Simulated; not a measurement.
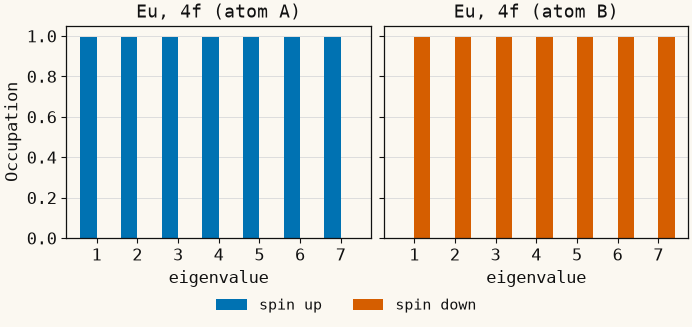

Eigenvalues of the local occupation matrix of the f shell, one panel for each unlike atom (Löwdin-orthogonalised atomic projectors).

System: EuZn3, space group Pm-3m (No. 221), 8 atoms in the cell, AuCu3 type.

Method: DFT PBE+U, scalar-relativistic, plane waves, PAW, Ueff = 6 eV on Eu f, spin-polarised, 3×3×3 k mesh, Gaussian smearing of 0.05 eV.

Q: What configuration do these occupations show?

A: Counting eigenvalues over 0.6 as filled, Eu (atom A) has 7 filled f states (f⁷), 7 up and 0 down; the eigenvalues sum to 7.0; Eu (atom B) has 7 filled f states (f⁷), 0 up and 7 down; the eigenvalues sum to 7.0.

The structure was built from a prototype or by substitution, so it need not be a known phase. The k mesh is coarse for this system. Spin-orbit coupling is left out, which matters for Eu. Open shells can settle in several states, and this one need not be the lowest.

Time and hardware: the PBE+U single point behind this (8 atoms in its input) needed 18 s of wall time on 2 threads of Arm Neoverse V2, with a peak memory of 0.57 GiB. The host was shared with other jobs. The program was a development build.
